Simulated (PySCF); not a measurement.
C₄H₁₁FO₂Si₂

```yaml
atoms:
  - { symbol: C, position_ang: [-3.2321, 0.3013, -1.4952] }
  - { symbol: O, position_ang: [-1.8425, 0.1933, -1.4009] }
  - { symbol: Si, position_ang: [-0.8869, 0.3838, -0.0964] }
  - { symbol: C, position_ang: [-1.3325, -0.8008, 1.3330] }
  - { symbol: Si, position_ang: [1.1204, -0.0948, -1.1288] }
  - { symbol: C, position_ang: [2.4693, 0.4380, 0.1807] }
  - { symbol: F, position_ang: [2.1525, -0.1714, 1.3852] }
  - { symbol: C, position_ang: [3.7725, -0.0113, -0.3193] }
  - { symbol: O, position_ang: [4.3865, 0.5206, -1.2090] }
  - { symbol: H, position_ang: [-3.5590, 1.3070, -1.2236] }
  - { symbol: H, position_ang: [-3.5179, 0.0970, -2.5272] }
  - { symbol: H, position_ang: [-3.7227, -0.4160, -0.8341] }
  - { symbol: H, position_ang: [-1.0412, 1.7547, 0.4406] }
  - { symbol: H, position_ang: [-2.2441, -0.5041, 1.8482] }
  - { symbol: H, position_ang: [-0.5383, -0.8336, 2.0724] }
  - { symbol: H, position_ang: [-1.4786, -1.8156, 0.9681] }
  - { symbol: H, position_ang: [1.5266, 0.6149, -2.3456] }
  - { symbol: H, position_ang: [1.4009, -1.5198, -1.3777] }
  - { symbol: H, position_ang: [2.4358, 1.5159, 0.3455] }
  - { symbol: H, position_ang: [4.1259, -0.9483, 0.1520] }
```

Geometry: GFN2-xTB.

All numbers below come from PBE0/pcSseg-1, SCF density, gas phase, non-relativistic in PySCF 2.14.0.

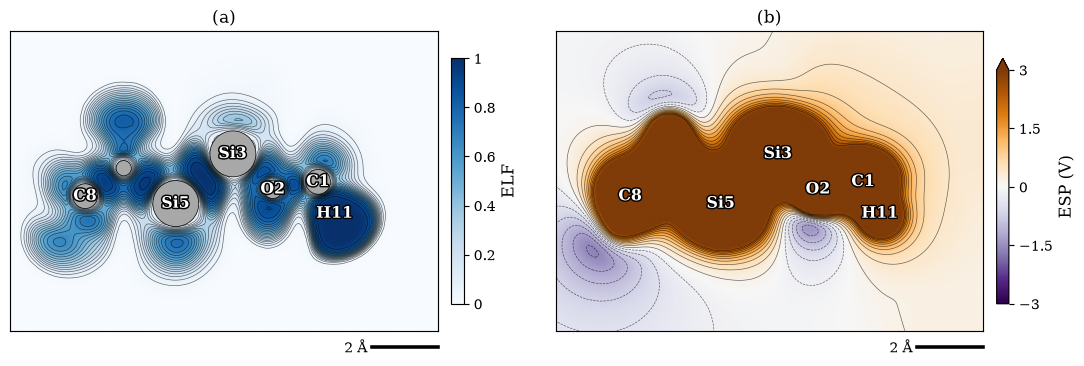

Figure 1. (a) electron localisation function; (b) electrostatic potential on the plane of atoms C1, O2 and Si3. Grey discs cover the atomic cores in the ELF map.

Q: Describe what can be read from this map.

A:
- Atoms in the plane: C, O, Si and H.
- Si–O (1.63 Å): the ELF peaks at about 0.85 between the atoms; a polar covalent bond.
- Si–Si (2.31 Å): the ELF peaks at about 1 between the atoms: a shared electron pair.
- C–H (1.09 Å): the ELF climbs to about 1 towards the hydrogen, as it does in any bond to H (an ordinary covalent bond to hydrogen).
- The ELF also peaks beside O2 and F7, away from the bonds: lone-pair regions.
- In this plane, outside the dense part of the molecule, the potential is most negative (−1.6 V) near O9, which lies off the plane.

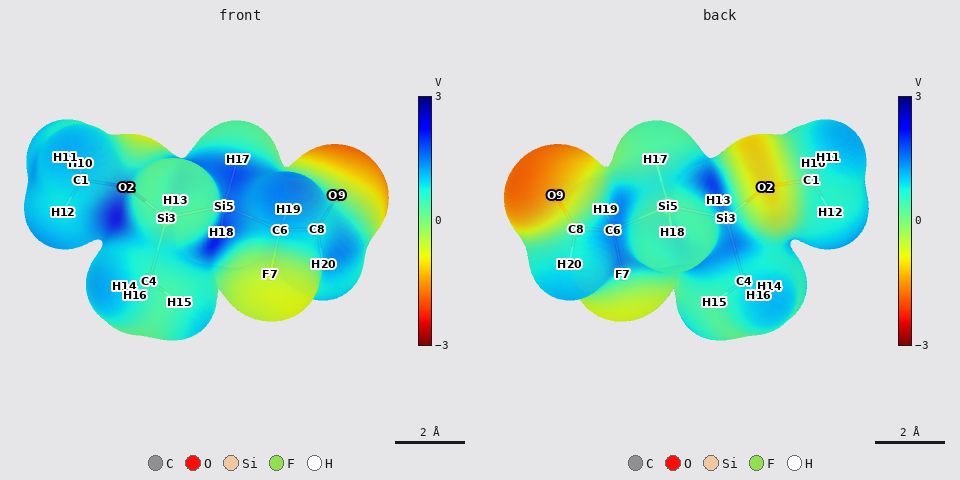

Figure 2. The electrostatic potential painted on the density surface at 0.004 e/bohr³, seen from the front and from behind; the colour scale runs from red (negative) to blue (positive).

Q: Which sites attract a positive test charge, and which a negative one?

A: A positive charge is drawn to the negative regions and a negative charge to the positive ones. The most negative region (about −1.8 V) lies over O9, the most positive (about +2.1 V) over Si3. O9 is a likely acceptor of a hydrogen bond.

Q: What dipole moment does the calculation give?

A: Its dipole moment is 4.00 D.

Cost: the PBE0/pcSseg-1 NMR shielding run behind this (20 atoms in its input) took 55 s of wall time on one thread of Arm Neoverse V2, with a peak memory of 0.98 GiB. The host was shared, so the time is rough.
